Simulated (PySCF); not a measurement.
# C6H12N2Si (SMILES C=N[SiH2][C@H](C)CCC#N): what the fields show

The calculation's input:

```
{"job": {"kind": "nmr", "xc": "PBE0", "basis": "pcSseg-1"}, "charge": 0, "multiplicity": 1}
C     -2.680946     1.779750    -0.470344
N     -1.858138     1.071534     0.144816
Si    -1.516515    -0.619709     0.176830
C      0.321887    -0.823580    -0.316050
C      0.633630    -2.310829    -0.468945
C      1.290603    -0.209186     0.696458
C      1.227794     1.322305     0.718290
C      2.129069     1.857156     1.702069
N      2.853654     2.263941     2.488188
H     -3.414594     1.402429    -1.187406
H     -2.693164     2.853697    -0.298389
H     -1.713536    -0.953764     1.586875
H     -2.330996    -1.478437    -0.693478
H      0.502428    -0.345669    -1.286102
H      0.488430    -2.830250     0.476217
H      1.667184    -2.460278    -0.780889
H     -0.013776    -2.771173    -1.211617
H      2.312924    -0.514401     0.448837
H      1.069625    -0.593173     1.695175
H      0.212892     1.650785     0.954229
H      1.502621     1.725795    -0.261220
```

Launched as:

```sh
OMP_NUM_THREADS=1 python probes_run.py task.json out
```

Geometry: GFN2-xTB.

Theory: PBE0/pcSseg-1, SCF density, gas phase, non-relativistic in PySCF.

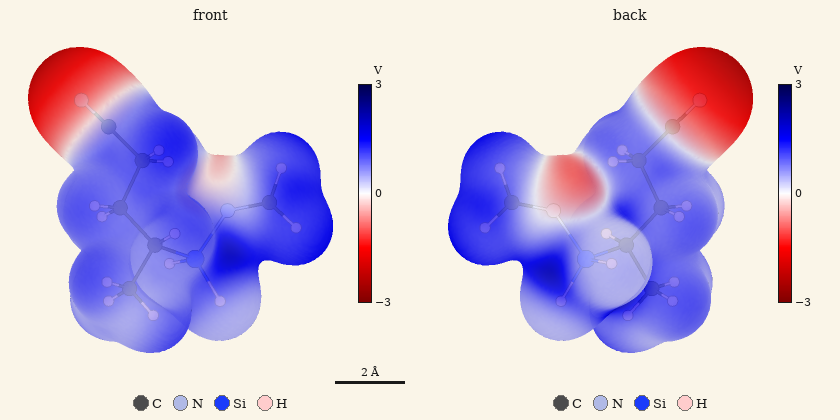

Figure 1. The electrostatic potential painted on the density surface at 0.004 e/bohr³, seen from the front and from behind; red is negative and blue positive.

Which sites attract a positive test charge, and which a negative one?

A positive charge is drawn to the negative regions and a negative charge to the positive ones. The most negative region (about −2.3 V, or −53 kcal/mol for a unit charge) lies over N9, the most positive (about +2.0 V, or +46 kcal/mol for a unit charge) over Si3. N9 is a likely acceptor of a hydrogen bond.

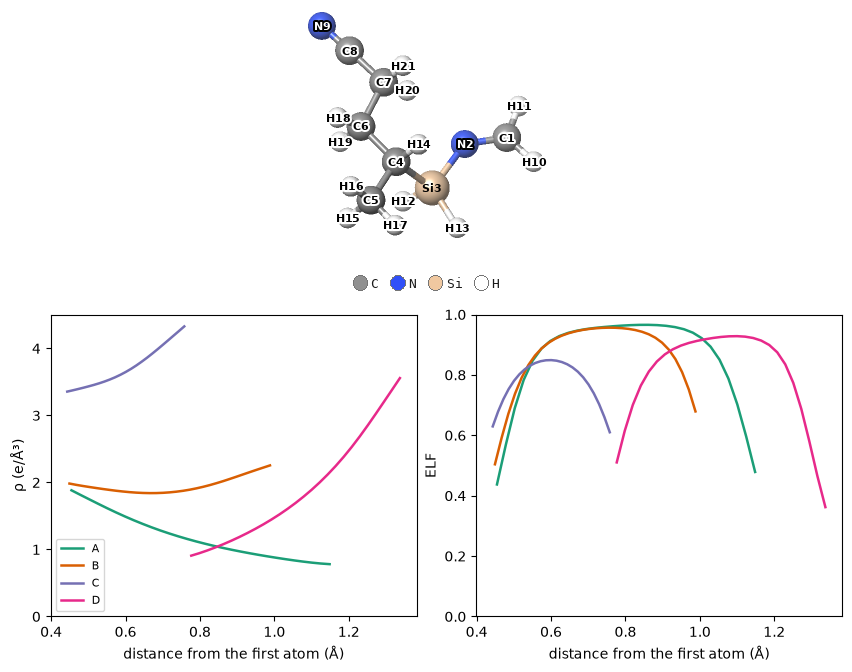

Figure 2. Total electron density and ELF along straight lines between neighbouring atoms. The curves leave out the atomic cores. The structure is drawn too.

Which curve belongs to which contact (C–C, C–N, C–Si and Si–N)? The first atom named is at distance zero.

Curve A: C–Si (1.91 Å): ρ is about 0.92 e/Å³ halfway; the ELF peaks at about 0.95 between the atoms, as expected for a covalent bond. Curve B: C–C (1.44 Å): ρ is about 1.9 e/Å³ halfway; the ELF peaks at about 0.95 between the atoms, as expected for localised, covalent bonding. Curve C: C–N (1.14 Å): ρ is about 3.6 e/Å³ halfway; the ELF peaks at about 0.85 between the atoms: a short, multiple covalent bond. Curve D: Si–N (1.73 Å): the density is about 1.1 e/Å³ at the midpoint; the ELF peaks at about 0.95 between the atoms: a shared but strongly polarised pair.

Timing: the PBE0/pcSseg-1 NMR shielding run behind this (21 atoms in its input) needed 53 s of wall time on one thread of Arm Neoverse V2, with a peak memory of 0.93 GiB. The host was shared with other jobs.
